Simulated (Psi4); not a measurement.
# PO3 (charge −1): single-point calculation

- system: PO3 (metaphosphate (po31-) (8ci,9ci)), charge −1, SMILES O=P(=O)[O-]
- method: REMP2/cc-pVDZ, RHF, sfX2C (Psi4 1.11)

The geometry comes from this level: GFN2-xTB.

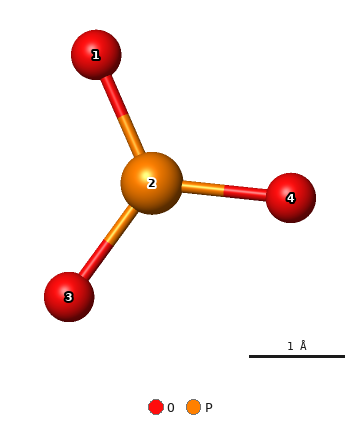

Fig. 1: The structure (ball-and-stick view, seen on its broad side; atoms are numbered from 1 in the order of the input). Bond lengths as drawn: O–P 1.48 Å.

**Summary**

| quantity | value |
| --- | --- |
| outcome | converged |
| total energy | −566.949464 hartree |
| SCF energy | −566.284674 hartree |
| MP2 energy | −566.948150 hartree |
| correlation energy | −0.664791 hartree |
| basis functions | 60 |
| HOMO of the SCF reference | −5.87 eV |
| LUMO of the SCF reference | 10.41 eV |
| hardware | 1 thread of Intel Xeon (Sapphire Rapids), 64 GiB of memory available, shared host |
| wall time | 14 s |
| peak memory | 0.23 GiB |

**Remarks**

Settings chosen away from the usual ones: ints_tolerance set to 1e-10; scf_type set to direct (from pk); orbital_optimizer_package set to ooo.

**Input (calc.dat)**
```
memory 1600 mb

molecule mol {
  -1 1
  O
  P 1 1.48162
  O 2 1.481714 1 120.00798
  O 2 1.482272 1 119.99539 3 179.90304
  no_reorient
  no_com
}

set globals {
  reference                 rhf
  scf_type                  direct
  freeze_core               true
  cc_type                   df
  ints_tolerance            1e-10
  orbital_optimizer_package ooo
  relativistic              x2c
}

e_tot, wfn = energy("remp2/cc-pVDZ", return_wfn=True)
print_variables()
```

Launch command:
```bash
psi4 calc.dat calc.out -n 1
```

**Log**
```
Psi4 1.11 release

Relativistic analytic gradients are not implemented yet, re-routing to finite differences.

   => Loading Basis Set <=

    Name: CC-PVDZ
    Role: ORBITAL
    Keyword: BASIS

         ---------------------------------------------------------
                                   SCF
                              RHF Reference
                        1 Threads,   1525 MiB Core
         ---------------------------------------------------------

  ==> Geometry <==

    Molecular point group: c1
    Full point group: C1

    Geometry (in Angstrom), charge = -1, multiplicity = 1:

       Center              X                  Y                   Z               Mass
    ------------   -----------------  -----------------  -----------------  -----------------
         O           -0.000440079847    -0.000130503712    -1.481710839381    15.994914619570
         P           -0.000440079847    -0.000130503712    -0.000090839381    30.973761998420
         O           -0.000440079847    -1.283229271866     0.740944874305    15.994914619570
         O            0.001732363583     1.283612492833     0.740941873321    15.994914619570

  Running in c1 symmetry.

  Rotational constants: A =      0.32003  B =      0.31990  C =      0.15998 [cm^-1]
  Rotational constants: A =   9594.22518  B =   9590.45706  C =   4796.17127 [MHz]
  Nuclear repulsion =  168.141598531212537

  Charge       = -1
  Multiplicity = 1
  Electrons    = 40
  Nalpha       = 20
  Nbeta        = 20

  ==> Algorithm <==

  SCF Algorithm Type is DIRECT.
  DIIS enabled.
  MOM disabled.
  Fractional occupation disabled.
  Guess Type is SAD.
  Energy threshold   = 1.00e-08
  Density threshold  = 1.00e-08
  Integral threshold = 1.00e-10

  ==> Primary Basis <==

  Basis Set: CC-PVDZ
    Blend: CC-PVDZ
    Number of shells: 26
    Number of basis functions: 60
    Number of Cartesian functions: 64
    Spherical Harmonics?: true
    Max angular momentum: 2

   => Loading Basis Set <=

    Name: (CC-PVDZ AUX)
    Role: JKFIT
    Keyword: DF_BASIS_SCF

   => Loading Basis Set <=

    Name: (CC-PVDZ AUX)
    Role: DECON
    Keyword: BASIS_RELATIVISTIC

  Starting with a DF guess...

  ==> Integral Setup <==

  DFHelper Memory: AOs need 0.010 GiB; user supplied 1.118 GiB.
  SCF_SUBTYPE=INCORE selected. In-core MEM_DF algorithm will be used.
  Using in-core AOs.

  ==> MemDFJK: Density-Fitted J/K Matrices <==

    J tasked:                   Yes
    K tasked:                   Yes
    wK tasked:                   No
    Memory [MiB]:              1144
    Algorithm:                 Core
    Schwarz Cutoff:           1E-10
    Mask sparsity (%):       0.0000
    Fitting Condition:        1E-10

   => Auxiliary Basis Set <=

  Basis Set: (CC-PVDZ AUX)
    Blend: CC-PVDZ-JKFIT
    Number of shells: 108
    Number of basis functions: 322
    Number of Cartesian functions: 373
    Spherical Harmonics?: true
    Max angular momentum: 3

 OEINTS: Using relativistic (X2C) overlap, kinetic, and potential integrals.
         ------------------------------------------------------------
         Spin-Free X2C Integrals at the One-Electron Level (SFX2C-1e)
         ------------------------------------------------------------

  ==> X2C Options <==

    Computational Basis: CC-PVDZ
    X2C Basis: (CC-PVDZ AUX)
    The X2C Hamiltonian will be computed in the X2C Basis

    Comparing only 60 out of 119 elements of H_Dirac

    The 1-norm of |H_X2C - H_Dirac| is: 62.499823931862

    WARNING: The X2C and Dirac Hamiltonians have substatially different eigenvalues!
             This is probably caused by the recontraction of the basis set.

  Minimum eigenvalue in the overlap matrix is 2.4624623907E-02.
  Reciprocal condition number of the overlap matrix is 7.6578732592E-03.
    Using symmetric orthogonalization.

  ==> Pre-Iterations <==

  SCF Guess: Superposition of Atomic Densities via on-the-fly atomic UHF (no occupation information).

   -------------------------
    Irrep   Nso     Nmo
   -------------------------
     A         60      60
   -------------------------
    Total      60      60
   -------------------------

  ==> Iterations <==

                           Total Energy        Delta E     RMS |[F,P]|

   @DF-RHF iter SAD:  -565.33739552484053   -5.65337e+02   0.00000e+00
   @DF-RHF iter   1:  -566.07674218034572   -5.66077e+02   1.23601e-02 ADIIS+DIIS
   @DF-RHF iter   2:  -566.19143875328882   -1.14697e-01   8.45163e-03 EDIIS+DIIS
   @DF-RHF iter   3:  -566.28364775322370   -9.22090e-02   3.59963e-04 ADIIS+DIIS
   @DF-RHF iter   4:  -566.28397116499377   -3.23412e-04   7.97488e-05 ADIIS+DIIS
   @DF-RHF iter   5:  -566.28399142137300   -2.02564e-05   2.94750e-05 DIIS
   @DF-RHF iter   6:  -566.28399414799037   -2.72662e-06   7.04015e-06 DIIS
   @DF-RHF iter   7:  -566.28399436854693   -2.20557e-07   1.70212e-06 DIIS
   @DF-RHF iter   8:  -566.28399437559392   -7.04699e-09   8.34584e-07 DIIS
   @DF-RHF iter   9:  -566.28399437672601   -1.13209e-09   1.85894e-07 DIIS
   @DF-RHF iter  10:  -566.28399437678240   -5.63887e-11   5.88449e-08 DIIS
   @DF-RHF iter  11:  -566.28399437679150   -9.09495e-12   1.79772e-08 DIIS
   @DF-RHF iter  12:  -566.28399437679400   -2.50111e-12   2.79665e-09 Converged

  DF guess converged.

  ==> DirectJK: Integral-Direct J/K Matrices <==

    J tasked:                  Yes
    K tasked:                  Yes
    wK tasked:                  No
    Integrals threads:           1
    Screening Type:           CSAM
    Screening Cutoff:        1E-10
    Incremental Fock:           No

   @RHF iter  13:  -566.28467256782938   -5.66285e+02   2.17318e-05 DIIS
   @RHF iter  14:  -566.28467360631907   -1.03849e-06   7.50333e-06 DIIS
   @RHF iter  15:  -566.28467370642352   -1.00104e-07   2.99770e-06 DIIS
   @RHF iter  16:  -566.28467372426348   -1.78400e-08   8.47108e-07 DIIS
   @RHF iter  17:  -566.28467372623754   -1.97406e-09   2.20389e-07 DIIS
   @RHF iter  18:  -566.28467372646492   -2.27374e-10   4.16033e-08 DIIS
   @RHF iter  19:  -566.28467372647219   -7.27596e-12   7.70098e-09 Converged
  Energy and wave function converged.

  ==> Post-Iterations <==

    Orbital Energies [Eh]
    ---------------------

    Doubly Occupied:

       1A    -80.106169     2A    -20.333512     3A    -20.333492
       4A    -20.333424     5A     -7.429032     6A     -5.295548
       7A     -5.294088     8A     -5.294076     9A     -1.162225
      10A     -1.073111    11A     -1.072891    12A     -0.494420
      13A     -0.388433    14A     -0.388428    15A     -0.372340
      16A     -0.283643    17A     -0.283640    18A     -0.249401
      19A     -0.249264    20A     -0.215846

    Virtual:

      21A      0.382399    22A      0.384860    23A      0.588225
      24A      0.588248    25A      0.758062    26A      0.780621
      27A      0.881805    28A      0.881903    29A      0.993107
      30A      0.993285    31A      1.098452    32A      1.241195
      33A      1.241244    34A      1.481159    35A      1.481284
      36A      1.493752    37A      1.509457    38A      1.509553
      39A      1.588668    40A      1.628493    41A      1.776170
      42A      1.776474    43A      2.306318    44A      2.306328
      45A      2.353991    46A      3.126279    47A      3.176923
      48A      3.177036    49A      3.186836    50A      3.190403
      51A      3.190534    52A      3.237727    53A      3.280761
      54A      3.447692    55A      3.447813    56A      3.596500
      57A      3.596672    58A      3.792967    59A      3.945752
      60A      3.945915

    Final Occupation by Irrep:
              A
    DOCC [    20 ]
    NA   [    20 ]
    NB   [    20 ]

  @RHF Final Energy:  -566.28467372647037

   => Energetics <=

    Nuclear Repulsion Energy =            168.1415985312125372
    One-Electron Energy =               -1127.5465825079572824
    Two-Electron Energy =                 393.1203102502742581
    Total Energy =                       -566.2846737264703734

Computation Completed

Properties will be evaluated at   0.000000,   0.000000,   0.000000 [a0]

Properties computed using the SCF density matrix

 Multipole Moments:

 ------------------------------------------------------------------------------------
     Multipole            Electronic (a.u.)      Nuclear  (a.u.)        Total (a.u.)
 ------------------------------------------------------------------------------------

 L = 1.  Multiply by 2.5417464519 to convert [e a0] to [Debye]
 Dipole X            :         -0.0024162            0.0004090           -0.0020072
 Dipole Y            :         -0.0013866            0.0001213           -0.0012653
 Dipole Z            :         -0.0009962            0.0000844           -0.0009117
 Magnitude           :                                                    0.0025419

 ------------------------------------------------------------------------------------

	total time  =         12 seconds =       0.20 minutes
  Constructing Basis Sets for DFOCC...

   => Loading Basis Set <=

    Name: (CC-PVDZ AUX)
    Role: JKFIT
    Keyword: DF_BASIS_SCF

   => Loading Basis Set <=

    Name: (CC-PVDZ AUX)
    Role: RIFIT
    Keyword: DF_BASIS_CC

  Module DFOCC Options:
  ----------------------------------------------------------------------------
  ACTIVE                        => (empty)
  BASIS_RELATIVISTIC            => (empty)
  BENCH                         => (empty)
  CC_DIIS_MAX_VECS              => (empty)
  CC_DIIS_MIN_VECS              => (empty)
  CC_LAMBDA                     => (empty)
  CC_MAXITER                    => (empty)
  CC_TYPE                       => DF              !
  CHOLESKY                      => FALSE           !
  CHOLESKY_TOLERANCE            => (empty)
  CI_TYPE                       => (empty)
  COMPUT_S2                     => (empty)
  CUBEPROP_BASIS_FUNCTIONS      => (empty)
  CUBEPROP_FILEPATH             => (empty)
  CUBEPROP_ISOCONTOUR_THRESHOLD => (empty)
  CUBEPROP_ORBITALS             => (empty)
  CUBEPROP_TASKS                => (empty)
  CUBIC_BASIS_TOLERANCE         => (empty)
  CUBIC_BLOCK_MAX_POINTS        => (empty)
  CUBIC_GRID_OVERAGE            => (empty)
  CUBIC_GRID_SPACING            => (empty)
  CUTOFF                        => (empty)
  DDX                           => (empty)
  DEBUG                         => (empty)
  DERTYPE                       => (empty)
  DF_BASIS_CC                   => (empty)
  DIE_IF_NOT_CONVERGED          => (empty)
  DKH_ORDER                     => (empty)
  DOCC                          => (empty)
  DO_DIIS                       => (empty)
  DO_LEVEL_SHIFT                => (empty)
  DO_SCS                        => FALSE           !
  DO_SOS                        => FALSE           !
  E3_SCALE                      => (empty)
  EKT_IP                        => (empty)
  EXTERNAL_POTENTIAL_SYMMETRY   => (empty)
  E_CONVERGENCE                 => 1e-06           !
  FREEZE_CORE                   => TRUE            !
  FREEZE_CORE_POLICY            => (empty)
  FROZEN_DOCC                   => (empty)
  FROZEN_UOCC                   => (empty)
  HESS_TYPE                     => (empty)
  INTEGRAL_CUTOFF               => (empty)
  INTEGRAL_PACKAGE              => (empty)
  LEVEL_SHIFT                   => (empty)
  LINEQ_SOLVER                  => (empty)
  LITERAL_CFOUR                 => (empty)
  LS_THC_BASIS_TOLERANCE        => (empty)
  LS_THC_DF                     => (empty)
  LS_THC_PRUNING_SCHEME         => (empty)
  LS_THC_RADIAL_POINTS          => (empty)
  LS_THC_SPHERICAL_POINTS       => (empty)
  LS_THC_S_EPSILON              => (empty)
  LS_THC_WEIGHTS_TOLERANCE      => (empty)
  MAT_NUM_COLUMN_PRINT          => (empty)
  MAX_MOGRAD_CONVERGENCE        => (empty)
  MAX_RADIAL_MOMENT             => (empty)
  MBIS_D_CONVERGENCE            => (empty)
  MBIS_MAXITER                  => (empty)
  MBIS_PRUNING_SCHEME           => (empty)
  MBIS_RADIAL_POINTS            => (empty)
  MBIS_SPHERICAL_POINTS         => (empty)
  MOLDEN_WITH_VIRTUAL           => (empty)
  MOLDEN_WRITE                  => (empty)
  MO_DIIS_NUM_VECS              => (empty)
  MO_MAXITER                    => (empty)
  MO_STEP_MAX                   => (empty)
  MP2_AMP_TYPE                  => (empty)
  MP2_OS_SCALE                  => (empty)
  MP2_SOS_SCALE                 => (empty)
  MP2_SOS_SCALE2                => (empty)
  MP2_SS_SCALE                  => (empty)
  MP2_TYPE                      => (empty)
  MP_TYPE                       => (empty)
  NAT_ORBS                      => FALSE           !
  NUM_FROZEN_DOCC               => (empty)
  NUM_FROZEN_UOCC               => (empty)
  NUM_GPUS                      => (empty)
  OCC_ORBS_PRINT                => (empty)
  OEPROP                        => (empty)
  OO_SCALE                      => (empty)
  OPT_METHOD                    => (empty)
  ORBITAL_OPTIMIZER_PACKAGE     => OOO             !
  ORB_OPT                       => FALSE           !
  ORB_RESP_SOLVER               => (empty)
  ORTH_TYPE                     => (empty)
  PARENT_SYMMETRY               => (empty)
  PCG_BETA_TYPE                 => (empty)
  PCG_CONVERGENCE               => (empty)
  PCG_MAXITER                   => (empty)
  PCM                           => (empty)
  PE                            => (empty)
  PPL_TYPE                      => (empty)
  PRINT                         => (empty)
  PRINT_NOONS                   => (empty)
  PROPERTIES                    => (empty)
  PROPERTIES_ORIGIN             => (empty)
  PUREAM                        => (empty)
  QCHF                          => (empty)
  QC_MODULE                     => (empty)
  RAS1                          => (empty)
  RAS2                          => (empty)
  RAS3                          => (empty)
  RAS4                          => (empty)
  READ_SCF_3INDEX               => (empty)
  REGULARIZATION                => (empty)
  REG_PARAM                     => (empty)
  RELATIVISTIC                  => X2C             !
  REMP_A                        => (empty)
  RESTRICTED_DOCC               => (empty)
  RESTRICTED_UOCC               => (empty)
  RMS_MOGRAD_CONVERGENCE        => (empty)
  R_CONVERGENCE                 => (empty)
  SCF_TYPE                      => DIRECT          !
  SCREENING                     => (empty)
  SCS_TYPE                      => (empty)
  SOCC                          => (empty)
  SOS_TYPE                      => (empty)
  TRIPLES_IABC_TYPE             => (empty)
  WFN                           => (empty)
  WFN_TYPE                      => DF-OREMP        !
  WRITER_FILE_LABEL             => (empty)
  ZORA_BASIS_TOLERANCE          => (empty)
  ZORA_NR_DEBUG                 => (empty)
  ZORA_PRUNING_SCHEME           => (empty)
  ZORA_RADIAL_POINTS            => (empty)
  ZORA_SPHERICAL_POINTS         => (empty)

	For this residual convergence, default PCG convergence is:     1.00e-07
	For this energy convergence, default residual convergence is:     3.16e-07

 ==============================================================================
 ==============================================================================
 ==============================================================================

                       DF-REMP

 ==============================================================================
 ==============================================================================
 ==============================================================================

	MO spaces...

	 FC   OCC   VIR   FV
	----------------------
	  8   12    40    0

	Number of basis functions in the DF-CC basis: 244

	Total memory requirement for DF+CC int:     11.17 MB

	Computing DF-MP2 energy ...
	=======================================================================
	Nuclear Repulsion Energy (a.u.)    :   168.14159853121254
	DF-HF Energy (a.u.)                :  -566.28467372647037
	REF Energy (a.u.)                  :  -566.28467372647037
	DF-MP2 Correlation Energy (a.u.)   :    -0.66347582135700
	DF-MP2 Total Energy (a.u.)         :  -566.94814954782737
	=======================================================================
	Using A=     0.15 as REMP mixing parameter

 ==============================================================================
 ================ Performing DF-REMP iterations... =============================
 ==============================================================================

  Iter       E_corr                  DE                 T2 RMS
  ----   ----------------      ----------------       ----------
   1      -0.6524772643          0.0109985571         9.17e-05
   2      -0.6627935957         -0.0103163314         2.97e-05
   3      -0.6647298815         -0.0019362858         9.25e-06
   4      -0.6647568791         -0.0000269976         1.70e-06
   5      -0.6647880274         -0.0000311483         4.38e-07
   6      -0.6647919110         -0.0000038836         1.05e-07
   7      -0.6647906270          0.0000012840         2.77e-08
   8      -0.6647907038         -0.0000000768         7.54e-09

 ==============================================================================
 ===================== DF-REMP ITERATIONS ARE CONVERGED =======================
 ==============================================================================

	=======================================================================
	================ REMP FINAL RESULTS ===================================
	=======================================================================
	Nuclear Repulsion Energy (a.u.)    :   168.14159853121254
	SCF Energy (a.u.)                  :  -566.28467372647037
	REF Energy (a.u.)                  :  -566.28467372647037
	DF-REMP Correlation Energy (a.u.)  :    -0.66479070383708
	DF-REMP Total Energy (a.u.)        :  -566.94946443030744
	=======================================================================

	total time  =          1 seconds =       0.02 minutes

  Variable Map:
  ----------------------------------------------------------------------------
  "CURRENT CORRELATION ENERGY"    =>      -0.664790703837
  "CURRENT ENERGY"                =>    -566.949464430307
  "CURRENT REFERENCE ENERGY"      =>    -566.284673726470
  "HF KINETIC ENERGY"             =>     562.038533989024
  "HF POTENTIAL ENERGY"           =>   -1128.323207715494
  "HF TOTAL ENERGY"               =>    -566.284673726470
  "HF VIRIAL RATIO"               =>       2.007554890778
  "MP2 CORRELATION ENERGY"        =>      -0.663475821357
  "MP2 DOUBLES ENERGY"            =>      -0.663475821357
  "MP2 SINGLES ENERGY"            =>       0.000000000000
  "MP2 TOTAL ENERGY"              =>    -566.948149547827
  "NUCLEAR REPULSION ENERGY"      =>     168.141598531213
  "ONE-ELECTRON ENERGY"           =>   -1127.546582507957
  "REMP2 CORRELATION ENERGY"      =>      -0.664790703837
  "REMP2 DOUBLES ENERGY"          =>      -0.664790703837
  "REMP2 SINGLES ENERGY"          =>       0.000000000000
  "REMP2 TOTAL ENERGY"            =>    -566.949464430307
  "SCF ITERATION ENERGY"          =>    -566.284673726470
  "SCF ITERATIONS"                =>      19.000000000000
  "SCF TOTAL ENERGY"              =>    -566.284673726470
  "SCS(N)-MP2 CORRELATION ENERGY" =>     566.284673726470
  "SCS(N)-MP2 TOTAL ENERGY"       =>       0.000000000000
  "SCS-MP2 CORRELATION ENERGY"    =>     566.284673726470
  "SCS-MP2 TOTAL ENERGY"          =>       0.000000000000
  "SOS-MP2 CORRELATION ENERGY"    =>     566.284673726470
  "SOS-MP2 TOTAL ENERGY"          =>       0.000000000000
  "TWO-ELECTRON ENERGY"           =>     393.120310250274

  Array Variable Map:
  ----------------------------------------------------------------------------
  "CURRENT DIPOLE"                =>      -0.002007194943 ... -0.000911742594 1 by 3
  "SCF DIPOLE"                    =>      -0.002007194943 ... -0.000911742594 1 by 3
  "SCF TOTAL ENERGIES"            =>    -566.284673726470 ... -566.284673726470 1 by 1

    Psi4 run time: 0:00:13.44
```

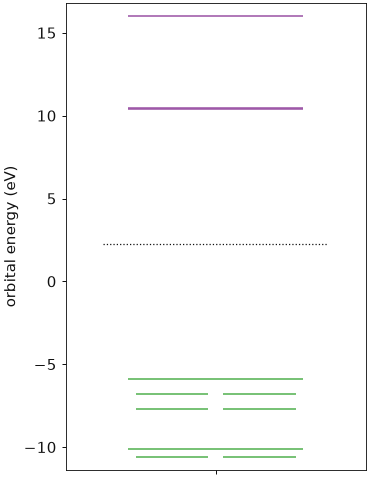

Fig. 2: Orbital energies near the frontier (SCF reference); the dotted line parts filled from empty levels, and levels within 0.02 eV of each other stand side by side. Highest filled −5.87 eV, lowest empty 10.41 eV, 16.28 eV apart.
